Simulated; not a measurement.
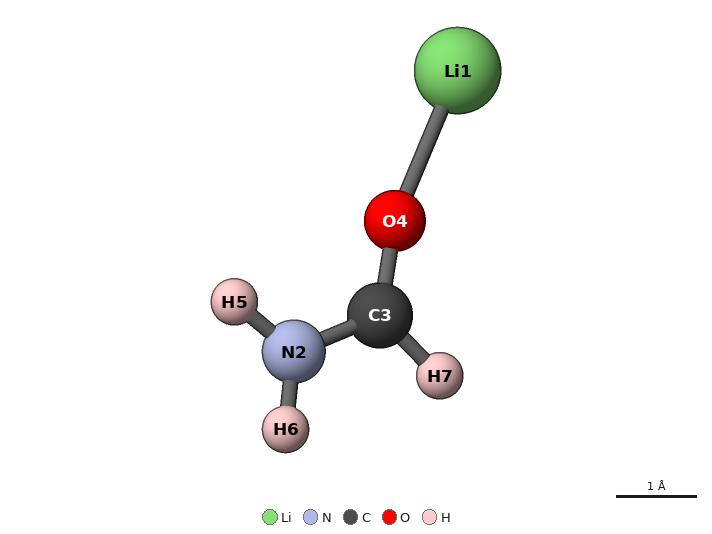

Simulated data, not a measurement (program: the program).

The view is orthographic, and the bar gives the scale. State: charge +1, singlet. Geometry: a pair of rigid molecules at a changed separation.

Give an XYZ file in the frame of the picture: x to the right, y up, z towards the viewer, origin at the mean of the atomic positions.

```xyz
7
CH3LiNO
Li   1.29   2.83  -1.05
N   -0.77  -0.71   0.47
C    0.31  -0.26  -0.11
O    0.50   0.93  -0.38
H   -1.52  -0.09   0.73
H   -0.88  -1.69   0.68
H    1.07  -1.02  -0.35
```

Time and hardware: the PBE-D4/def2-TZVPPD run behind this (7 atoms in its input) took 2.1 s of wall time on 2 threads of Arm Neoverse V1. The host was shared with other jobs. The program was a development build.
